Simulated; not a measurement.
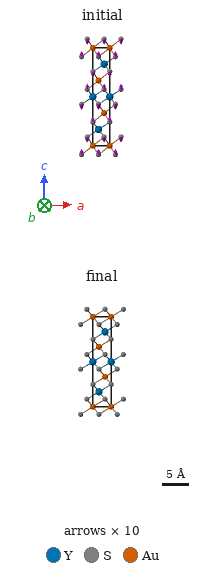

The structure of a crystal of YAuS2 (a generated structure, set up in R-3m) (coarse preliminary run) before (top) and after (bottom) a relaxation, at one scale. The purple arrows give the displacements (the part carried along by the change of the cell is left out), magnified 10 times.

Style: ball-and-stick. Shown: the conventional cell (3 times the calculation's cell), along the b axis. Lengths and directions refer to the drawn axes.

Method: DFT PBE, scalar-relativistic, plane waves, PAW.

The input:
```yaml
crystal:
  lattice:
    - [1.8962345423, 1.0947915235, 6.3415244876]
    - [-1.8962345423, 1.0947915235, 6.3415244876]
    - [0.0, -2.1895830469, 6.3415244876]
  atoms:
    - { symbol: "Y", position: [0.5, 0.5, 0.5] }
    - { symbol: S, position: [0.2426, 0.2426, 0.2426] }
    - { symbol: S, position: [0.7574, 0.7574, 0.7574] }
    - { symbol: Au, position: [0.0, 0.0, 0.0] }
basis:
  ecutwfc: 420
kpoints:
  mp_grid: { grid: [6, 6, 6] }
hamiltonian:
  xc: pbe
scf:
  occupations: { method: gaussian, width: 0.1 }
output:
  forces: true
  stress: true
  eigenvalues: true
relax:
  adjacent_minimum: "off"
  f_tol: 0.05
  max_steps: 80
  cell: { stress_tol: 0.5 }
```

### Summarise the run.

After 4 accepted moves (5 points after the start) the energy has fallen by 0.529 eV per cell of the calculation. Largest force component: 1.2 eV/Å at the start, 0.017 eV/Å at the end. The pressure goes from 11.11 to −0.20 GPa. At 1 point the geometry stayed and the basis and grid were re-selected for the new cell (energy shift of 1.1 meV per cell of the calculation at most each time). The largest moves relative to the cell, 0.11 Å, are those of S2 and S3. S3 goes along −c. Y and Au stay in place. Cell: a = b 3.792 → 4.101 Å (+8.1 %), c 19.025 → 17.472 Å (−8.2 %). Volume +7.4 %. Near-neighbour distances that change, for instance: Y1–S2 2.623 → 2.770 Å. Among the angles between lasting bonds that change: S2–Au4–S2 85.7° → 94.6°, Au4–S3–Au4 85.7° → 94.6°, S2–Au4–S3 94.3° → 85.4°. The space group stays R-3m (No. 166). The run took of the order of 24 core-seconds on a shared host.
